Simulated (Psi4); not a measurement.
**Run report: SnNH2F, geometry relaxation (part 1 of 4)**

SnNH2F, SMILES [NH2][Sn][F], computed with PBE0/def2-SVPD, RKS, core potentials def2 (Psi4 1.11).

The geometry comes from this level: PBE0-D4/def2-TZVP.

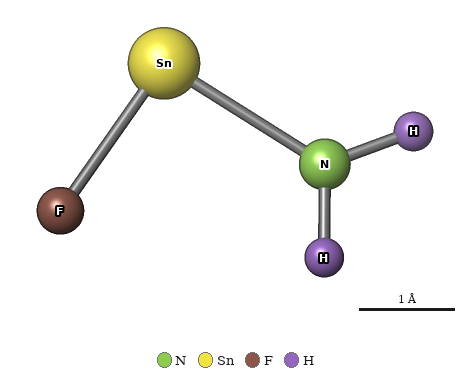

Figure 1. The structure as given in the input (ball-and-stick view, seen at a tilt). Sticks mark near contacts.

Results in brief

- outcome: converged
- total energy: −369.894442 hartree
- basis functions: 91
- HOMO: −7.65 eV
- LUMO: −2.04 eV
- dipole moment: 3.22 D
- hardware: 1 thread of Intel Xeon (Granite Rapids), 64 GiB of memory available, shared host
- wall time: 19 s
- peak memory: 0.54 GiB

The input (calc.inp)
```
memory 1600 mb

molecule {
  0 1
  N     -0.302900     0.495500    -0.393300
  Sn     0.338900    -0.053700     1.423200
  F      0.966900    -1.775900     0.754300
  H     -0.746800     1.369300    -0.629100
  H     -0.206200    -0.108900    -1.196600
  symmetry c1
}

set globals {
  basis def2-SVPD
}

optimize("pbe0")
```

Run as:
```bash
psi4 calc.inp calc.out -n 1
```

What the program printed
```
Psi4 1.11 release

gradient() will perform analytic gradient computation.

   => Loading Basis Set <=

    Name: DEF2-SVPD
    Role: ORBITAL
    Keyword: BASIS

    !!!  WARNING: ECP capability is in beta. Please check occupations closely.  !!!

         ---------------------------------------------------------
                                   SCF
                              RKS Reference
                        1 Threads,   1525 MiB Core
         ---------------------------------------------------------

  ==> Geometry <==

    Molecular point group: c1
    Full point group: C1

    Geometry (in Angstrom), charge = 0, multiplicity = 1:

       Center              X                  Y                   Z               Mass
    ------------   -----------------  -----------------  -----------------  -----------------
         N           -0.650193163314     0.701860476768    -1.539883289532    14.003074004430
         SN          -0.008393163314     0.152660476768     0.276616710468   119.902201630000
         F            0.619606836686    -1.569539523232    -0.392283289532    18.998403162730
         H           -1.094093163314     1.575660476768    -1.775683289532     1.007825032230
         H           -0.553493163314     0.097460476768    -2.343183289532     1.007825032230

  Running in c1 symmetry.

  Rotational constants: A =      0.31349  B =      0.22786  C =      0.13195 [cm^-1]
  Rotational constants: A =   9398.24767  B =   6831.00097  C =   3955.78627 [MHz]
  Nuclear repulsion =  125.308124882580273

  Charge       = 0
  Multiplicity = 1
  Electrons    = 40
  Nalpha       = 20
  Nbeta        = 20

  ==> Algorithm <==

  SCF Algorithm Type is DF.
  DIIS enabled.
  MOM disabled.
  Fractional occupation disabled.
  Guess Type is SAD.
  Energy threshold   = 1.00e-08
  Density threshold  = 1.00e-08
  Integral threshold = 1.00e-12

  ==> Primary Basis <==

  Basis Set: DEF2-SVPD
    Blend: DEF2-SVPD
    Number of shells: 37
    Number of basis functions: 91
    Number of Cartesian functions: 98
    Spherical Harmonics?: true
    Max angular momentum: 2

  Core potential: DEF2-SVPD
    Number of shells: 4
    Number of ECP primitives: 18
    Number of ECP core electrons: 28
    Max angular momentum: 3

  ==> DFT Potential <==

   => LibXC <=

    Version 7.1.2

   => Composite Functional: PBE0 <=

    PBE0 Hyb-GGA Exchange-Correlation Functional

    Deriv               =              1
    GGA                 =           TRUE
    Meta                =          FALSE

    Exchange Hybrid     =           TRUE
    MP2 Hybrid          =          FALSE

   => Exchange Functionals <=

    0.7500   Perdew, Burke & Ernzerhof

   => Exact (HF) Exchange <=

    0.2500               HF

   => Correlation Functionals <=

    1.0000   Perdew, Burke & Ernzerhof

   => LibXC Density Thresholds  <==

    XC_HYB_GGA_XC_PBEH:  1.00E-15

   => Molecular Quadrature <=

    Radial Scheme          =       TREUTLER
    Pruning Scheme         =           NONE
    Nuclear Scheme         =       TREUTLER

    Blocking Scheme        =         OCTREE
    BS radius alpha        =              1
    Pruning alpha          =              1
    Radial Points          =             75
    Spherical Points       =            302
    Total Points           =         109515
    Total Blocks           =            867
    Max Points             =            256
    Max Functions          =             90
    Weights Tolerance      =       1.00E-15

   => Loading Basis Set <=

    Name: (DEF2-SVPD AUX)
    Role: JKFIT
    Keyword: DF_BASIS_SCF

  ==> Integral Setup <==

  DFHelper Memory: AOs need 0.028 GiB; user supplied 0.865 GiB.
  SCF_SUBTYPE=INCORE selected. In-core MEM_DF algorithm will be used.
  Using in-core AOs.

  ==> MemDFJK: Density-Fitted J/K Matrices <==

    J tasked:                   Yes
    K tasked:                   Yes
    wK tasked:                   No
    Memory [MiB]:               885
    Algorithm:                 Core
    Schwarz Cutoff:           1E-12
    Mask sparsity (%):       0.2898
    Fitting Condition:        1E-10

   => Auxiliary Basis Set <=

  Basis Set: (DEF2-SVPD AUX)
    Blend: DEF2-UNIVERSAL-JKFIT
    Number of shells: 108
    Number of basis functions: 408
    Number of Cartesian functions: 535
    Spherical Harmonics?: true
    Max angular momentum: 5

  Cached 100.0% of DFT collocation blocks in 0.252 [GiB].

  Minimum eigenvalue in the overlap matrix is 2.2427295044E-04.
  Reciprocal condition number of the overlap matrix is 3.2803296693E-05.
    Using symmetric orthogonalization.

  ==> Pre-Iterations <==

  SCF Guess: Superposition of Atomic Densities via on-the-fly atomic UHF (no occupation information).

   -------------------------
    Irrep   Nso     Nmo
   -------------------------
     A         91      91
   -------------------------
    Total      91      91
   -------------------------

  ==> Iterations <==

                           Total Energy        Delta E     RMS |[F,P]|

   @DF-RKS iter SAD:  -368.34881391767055   -3.68349e+02   0.00000e+00
   @DF-RKS iter   1:  -369.48821525805448   -1.13940e+00   1.05221e-02 DIIS/ADIIS
   @DF-RKS iter   2:  -368.42624146904808    1.06197e+00   1.79148e-02 DIIS/ADIIS
   @DF-RKS iter   3:  -369.86278089704120   -1.43654e+00   2.48485e-03 DIIS/ADIIS
   @DF-RKS iter   4:  -369.89014246330123   -2.73616e-02   1.01496e-03 DIIS/ADIIS
   @DF-RKS iter   5:  -369.89232417385318   -2.18171e-03   6.59621e-04 DIIS/ADIIS
   @DF-RKS iter   6:  -369.89363436366239   -1.31019e-03   7.86708e-05 DIIS
   @DF-RKS iter   7:  -369.89366446878944   -3.01051e-05   1.21501e-05 DIIS
   @DF-RKS iter   8:  -369.89366506794278   -5.99153e-07   1.62125e-06 DIIS
   @DF-RKS iter   9:  -369.89366508003826   -1.20955e-08   2.52259e-07 DIIS
   @DF-RKS iter  10:  -369.89366508042997   -3.91708e-10   1.00060e-07 DIIS
   @DF-RKS iter  11:  -369.89366508047561   -4.56453e-11   3.24782e-08 DIIS
   @DF-RKS iter  12:  -369.89366508048045   -4.83169e-12   3.59911e-09 DIIS
  Energy and wave function converged.

  ==> Post-Iterations <==

   Electrons on quadrature grid:
      Ntotal   =   39.9999048443 ; deviation = -9.516e-05

    Orbital Energies [Eh]
    ---------------------

    Doubly Occupied:

       1A    -24.711435     2A    -14.384197     3A     -5.154355
       4A     -3.491585     5A     -3.486770     6A     -3.481519
       7A     -1.130745     8A     -1.056655     9A     -1.053625
      10A     -1.048971    11A     -1.045210    12A     -1.030631
      13A     -0.844160    14A     -0.510732    15A     -0.499601
      16A     -0.404841    17A     -0.383408    18A     -0.375909
      19A     -0.285181    20A     -0.283296

    Virtual:

      21A     -0.071624    22A     -0.015503    23A      0.017366
      24A      0.034241    25A      0.079111    26A      0.098602
      27A      0.102014    28A      0.109039    29A      0.116782
      30A      0.137161    31A      0.167243    32A      0.190760
      33A      0.196022    34A      0.200462    35A      0.248990
      36A      0.265289    37A      0.277494    38A      0.291428
      39A      0.294320    40A      0.318697    41A      0.330777
      42A      0.350529    43A      0.383550    44A      0.401598
      45A      0.413976    46A      0.434027    47A      0.435928
      48A      0.440949    49A      0.455935    50A      0.538099
      51A      0.567432    52A      0.595604    53A      0.636452
      54A      0.644349    55A      0.660915    56A      0.673878
      57A      0.742485    58A      0.796465    59A      0.802568
      60A      0.844970    61A      0.899318    62A      1.030002
      63A      1.038122    64A      1.093227    65A      1.298823
      66A      1.434999    67A      1.476865    68A      1.556375
      69A      1.663789    70A      1.706844    71A      1.771402
      72A      1.811944    73A      1.875569    74A      1.928682
      75A      1.969771    76A      2.199882    77A      2.341160
      78A      2.527837    79A      2.664985    80A      2.785985
      81A      3.252716    82A      3.389119    83A      3.399280
      84A      3.411152    85A      3.435579    86A      3.469296
      87A      3.507539    88A     14.623973    89A     15.568686
      90A     15.959908    91A     52.416751

    Final Occupation by Irrep:
              A
    DOCC [    20 ]
    NA   [    20 ]
    NB   [    20 ]

  @DF-RKS Final Energy:  -369.89366508048045

   => Energetics <=

    Nuclear Repulsion Energy =            125.3081248825802732
    One-Electron Energy =                -841.7356020694036260
    Two-Electron Energy =                 373.9617833570363814
    DFT Exchange-Correlation Energy =     -27.4279712506934921
    Empirical Dispersion Energy =           0.0000000000000000
    VV10 Nonlocal Energy =                  0.0000000000000000
    Total Energy =                       -369.8936650804804458

Computation Completed

Properties will be evaluated at   0.000000,   0.000000,   0.000000 [a0]

Properties computed using the SCF density matrix

 Multipole Moments:

 ------------------------------------------------------------------------------------
     Multipole            Electronic (a.u.)      Nuclear  (a.u.)        Total (a.u.)
 ------------------------------------------------------------------------------------

 L = 1.  Multiply by 2.5417464519 to convert [e a0] to [Debye]
 Dipole X            :          1.0654599           -1.5252481           -0.4597882
 Dipole Y            :          8.9889109           -7.9012868            1.0876241
 Dipole Z            :         23.4572975          -23.3249492            0.1323483
 Magnitude           :                                                    1.1882119

 ------------------------------------------------------------------------------------

	total time  =          3 seconds =       0.05 minutes

         ------------------------------------------------------------
                                   SCF GRAD
         ------------------------------------------------------------

  ==> Geometry <==

    Molecular point group: c1
    Full point group: C1

    Geometry (in Angstrom), charge = 0, multiplicity = 1:

       Center              X                  Y                   Z               Mass
    ------------   -----------------  -----------------  -----------------  -----------------
         N           -0.650193163314     0.701860476768    -1.539883289532    14.003074004430
         SN          -0.008393163314     0.152660476768     0.276616710468   119.902201630000
         F            0.619606836686    -1.569539523232    -0.392283289532    18.998403162730
         H           -1.094093163314     1.575660476768    -1.775683289532     1.007825032230
         H           -0.553493163314     0.097460476768    -2.343183289532     1.007825032230

  Nuclear repulsion =  125.308124882580259

  ==> Basis Set <==

  Basis Set: DEF2-SVPD
    Blend: DEF2-SVPD
    Number of shells: 37
    Number of basis functions: 91
    Number of Cartesian functions: 98
    Spherical Harmonics?: true
    Max angular momentum: 2

  Core potential: DEF2-SVPD
    Number of shells: 4
    Number of ECP primitives: 18
    Number of ECP core electrons: 28
    Max angular momentum: 3

  ==> DFJKGrad: Density-Fitted SCF Gradients <==

    Gradient:                    1
    J tasked:                  Yes
    K tasked:                  Yes
    wK tasked:                  No
    Integrals threads:           1
    Memory [MiB]:             1144
    Schwarz Cutoff:          1E-12
    Fitting Condition:       1E-10

   => Auxiliary Basis Set <=

  Basis Set: (DEF2-SVPD AUX)
    Blend: DEF2-UNIVERSAL-JKFIT
    Number of shells: 108
    Number of basis functions: 408
    Number of Cartesian functions: 535
    Spherical Harmonics?: true
    Max angular momentum: 5

   => Molecular Quadrature <=

    Radial Scheme          =       TREUTLER
    Pruning Scheme         =           NONE
    Nuclear Scheme         =       TREUTLER

    Blocking Scheme        =         OCTREE
    BS radius alpha        =              1
    Pruning alpha          =              1
    Radial Points          =             75
    Spherical Points       =            302
    Total Points           =         109515
    Total Blocks           =            867
    Max Points             =            256
    Max Functions          =             90
    Weights Tolerance      =       1.00E-15

  -Total Gradient:
     Atom            X                  Y                   Z
    ------   -----------------  -----------------  -----------------
       1        0.001488051222    -0.001026075011     0.004712345070
       2        0.001783991195    -0.011093532508    -0.014704689087
       3       -0.004677267290     0.013132338550     0.005616186268
       4        0.001698159269    -0.003404174993     0.000784300287
       5       -0.000343618660     0.002441381890     0.003461786500

	total time  =          1 seconds =       0.02 minutes

    			-----------------------------------------

    			 OPTKING 3.0: for geometry optimizations

    			        with contributions from

    			-----------------------------------------

	                            ===> Fragment 1 <==

	 Z (Atomic Numbers)          Masses                          Geom
	       7.000000            14.003074         -1.22868701  1.32632408 -2.90995768
	      50.000000            119.902202        -0.01586078  0.28848649  0.52272982
	       9.000000            18.998403          1.17088723 -2.96599984 -0.74130798
	       1.000000             1.007825         -2.06753643  2.97756677 -3.35555510
	       1.000000             1.007825         -1.04595049  0.18417361 -4.42797468

	 - Coordinate -           - BOHR/RAD -       - ANG/DEG -
	 R(1,2)           =         3.785683           2.003297
	 R(1,4)           =         1.904948           1.008055
	 R(1,5)           =         1.908475           1.009921
	 R(2,3)           =         3.687525           1.951354
	 B(1,2,3)         =         1.605037          91.961850
	 B(2,1,4)         =         2.202868         126.215027
	 B(2,1,5)         =         2.125272         121.769126
	 B(4,1,5)         =         1.955045         112.015846
	 D(3,2,1,4)       =         3.141425         179.990401
	 D(3,2,1,5)       =         0.000021           0.001198

	        --- Internal Coordinate Step in ANG or DEG, aJ/ANG or AJ/DEG ---
	-------------------------------------------------------------------------------
	           Coordinate      Previous         Force          Change          New
	           ----------      --------        ------          ------        ------
	               R(1,2)       2.00330        0.07955        0.03373       2.03703
	               R(1,4)       1.00806        0.03216        0.00444       1.01250
	               R(1,5)       1.00992        0.03505        0.00487       1.01480
	               R(2,3)       1.95135        0.12384        0.04604       1.99740
	             B(1,2,3)      91.96185       -0.00016       -0.46438      91.49747
	             B(2,1,4)     126.21503       -0.00002       -0.09670     126.11833
	             B(2,1,5)     121.76913        0.00002        0.10948     121.87861
	             B(4,1,5)     112.01585       -0.00000       -0.01278     112.00306
	           D(3,2,1,4)     179.99040        0.00000        0.00878     179.99918
	           D(3,2,1,5)       0.00120       -0.00000       -0.00120       0.00000
	-------------------------------------------------------------------------------

	                                 ==> Convergence Check <==

	Measures of convergence in internal coordinates in au.

	Criteria marked as inactive (o), active & met (*), and active & unmet ( ).

	----------------------------------------------------------------------------------------------~
	   Step    Total Energy     Delta E     Max Force     RMS Force      Max Disp      RMS Disp   ~
	----------------------------------------------------------------------------------------------~
	  Convergence Criteria     1.00e-06 *    3.00e-04 *             o    1.20e-03 *             o~
	----------------------------------------------------------------------------------------------~
	     1    -369.89366508   -3.70e+02      1.50e-02      5.97e-03 o    8.70e-02      3.44e-02 o  ~
	----------------------------------------------------------------------------------------------

Next Geometry in Ang
	Fragment 1 (Ang)

	    N  -0.6558093945   0.7103806712  -1.5478741397
	   Sn  -0.0061495871   0.1602755341   0.3027474442
	    F   0.6345877266  -1.6008598132  -0.3882328206
	    H  -1.1018021929   1.5871737993  -1.7876146033
	    H  -0.5573923687   0.1011321925  -2.3534423283

    Structure for next step:
    Molecular point group: c1
    Full point group: C1

    Geometry (in Angstrom), charge = 0, multiplicity = 1:

    N           -0.658799848625     0.707458896241    -1.567728502037
    SN          -0.009140041201     0.157353759128     0.282893081866
    F            0.631597272475    -1.603781588219    -0.408087182917
    H           -1.104792647038     1.584252024336    -1.807468965600
    H           -0.560382822835     0.098210417484    -2.373296690580

gradient() will perform analytic gradient computation.

  ==> Geometry <==

    Molecular point group: c1
    Full point group: C1

    Geometry (in Angstrom), charge = 0, multiplicity = 1:
```
